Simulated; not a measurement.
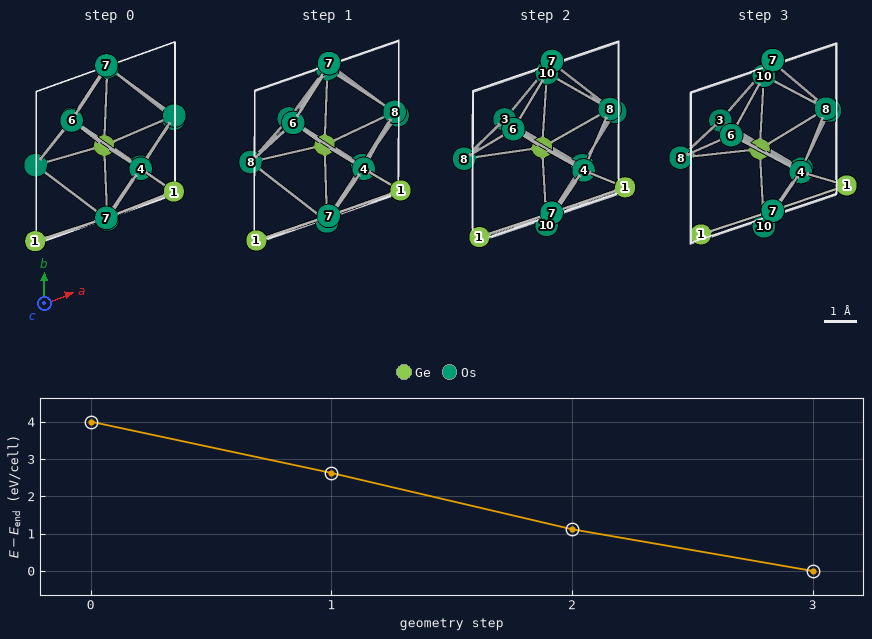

Frames of a relaxation of a crystal of GeOs4 (a generated structure, set up in P1) (coarse preliminary run), marked on the history of the run. The picture is a ball-and-stick view of the cell of the calculation, reduced to other axes, seen along the c axis. Lengths and directions refer to the drawn axes.

All numbers below come from DFT PBE, scalar-relativistic, plane waves, PAW.

Input
```yaml
crystal:
  lattice:
    - [2.8173181319, -2.8652982888, 2.7257762379]
    - [2.6755140814, 2.7999855942, -2.649284882]
    - [0.0111786613, 5.6672519001, 5.3770291369]
  atoms:
    - { symbol: Ge, position: [0.9790204276, -0.0075077681, -0.0076504213] }
    - { symbol: Ge, position: [0.5133063623, 0.4892643004, 0.4935202643] }
    - { symbol: Os, position: [0.2630988185, 0.254332796, 0.2636377709] }
    - { symbol: Os, position: [0.7519729253, 0.752970249, 0.7366827049] }
    - { symbol: Os, position: [0.7380880668, 0.752538126, 0.2502404429] }
    - { symbol: Os, position: [0.2731042564, 0.2551066557, 0.74649203] }
    - { symbol: Os, position: [-0.0066195738, 0.5055699522, 0.0048198386] }
    - { symbol: Os, position: [0.4816084228, 0.9952333052, 0.500795163] }
    - { symbol: Os, position: [0.5010258355, -0.0099424589, 1.0105369656] }
    - { symbol: Os, position: [1.0053944585, 0.5124348426, 0.500925241] }
basis:
  ecutwfc: 420
kpoints:
  mp_grid: { grid: [6, 6, 4] }
hamiltonian:
  xc: pbe
scf:
  occupations: { method: gaussian, width: 0.2 }
  lower_state_search: "off"
output:
  forces: true
  stress: true
  eigenvalues: true
relax:
  adjacent_minimum: "off"
  f_tol: 0.025
  max_steps: 60
  cell: { stress_tol: 0.25 }
```

Launched with:
```bash
dft run input.yaml --threads 1 --pin off --max-ram 2560MiB --backend cpu --events-out ev --progress --plain --runs-dir out
```

> What happens along the run?

The run was cut off at its time limit before the relaxation converged, so the last structure is only a point on the way. Over 3 geometry steps the energy falls by 4.005 eV per cell of the calculation. The largest force component goes from 2.9 to 3.5 eV/Å. Pressure: 10.69 GPa at the start and 5.29 GPa at the end. The largest move relative to the cell is that of Os6, 0.47 Å roughly along [1 −3 0]. Largest moves by element: Os 0.47 Å, Ge 0.45 Å. Cell: a 4.692 → 4.895 Å (+4.3 %), b 4.856 → 4.797 Å (−1.2 %), c 7.812 → 7.966 Å (+2.0 %), α 87.7° → 86.9°, β 87.4° → 86.9°, γ 70.2° → 71.3°. Volume +5.7 %. Among the contacts that change: Os5–Os10 2.715 → 3.351 Å, Os6–Os7 2.969 → 3.574 Å, Os8–Os10 2.861 → 3.442 Å, Os3–Os10 2.808 → 3.378 Å. Among the angles between lasting bonds that change: Ge1–Os9–Os6 118.5° → 86.4°, Os5–Os9–Os6 177.2° → 146.6°, Ge1–Os9–Ge1 173.3° → 144.6°. The space group stays P1 (No. 1). From step 0 to 1: Os atoms move most (0.15 Å), volume +5.7 %, energy −1.376 eV per cell of the calculation. From step 1 to 2: Os atoms move most (0.20 Å), volume +1.0 %, energy −1.510 eV per cell of the calculation. From step 2 to 3: Os10 moves most (0.19 Å), volume −1.0 %, energy −1.118 eV per cell of the calculation.

Run time: the PBE cell relaxation behind this (10 atoms in its input) was stopped at its time limit after 9.5 min of wall time on one thread of Arm Neoverse V2, with a peak memory of 0.99 GiB. The host was shared, and the program was a development build.
